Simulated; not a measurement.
```sh
dft run in.yaml --threads 2 --pin off --events-out ev --progress --plain --max-ram 4352MiB
```

```yaml
crystal:
  periodic: [false, false, false]
  atoms:
    - {symbol: Si, position_ang: [-0.461245, 0.175905, -1.467643]}
    - {symbol: C, position_ang: [0.764486, -1.960644, 1.006785]}
    - {symbol: Cl, position_ang: [0.530475, -0.500582, 0.576072]}
    - {symbol: H, position_ang: [-1.759892, -0.513253, -1.005691]}
    - {symbol: H, position_ang: [-0.730716, 1.409707, -0.600418]}
    - {symbol: H, position_ang: [1.699078, 0.931345, 0.225536]}
    - {symbol: H, position_ang: [0.035711, 0.654710, 1.447129]}
basis:
  gaussian: {orbitals: "def2-TZVPPD.json"}
total_charge: -1
correlation: {method: ccsd_t}
```

Work out the structure from the coordinates.

It has 7 atoms: 1 carbon, 4 hydrogen, 1 chlorine and 1 silicon (CH₄ClSi⁻). Judged by distances it falls into 2 fragments: CH3ClSi, H. The point group is C1. Coordination, clear cases only: 1 Si trigonal pyramidal.

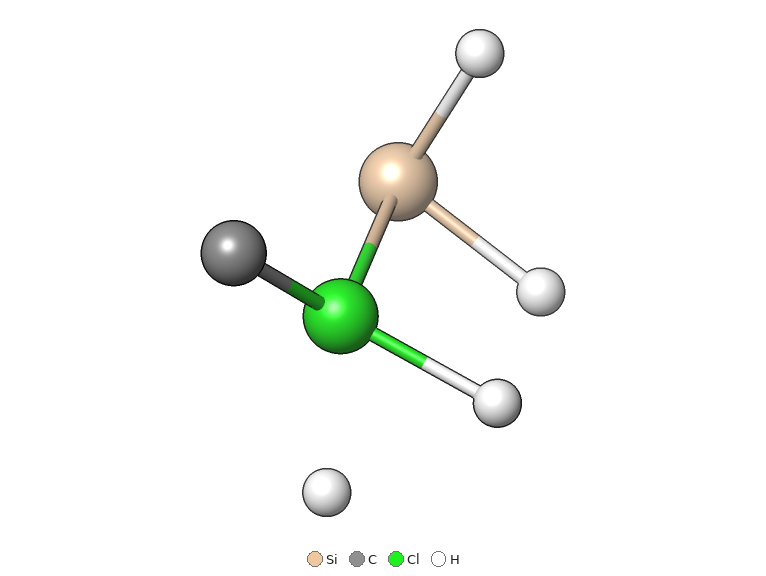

Cost: the CCSD(T)/def2-TZVPPD run behind this (7 atoms in its input) needed 1.9 min of wall time on 2 threads of Arm Neoverse V1. The host was shared, and the program was a development build.
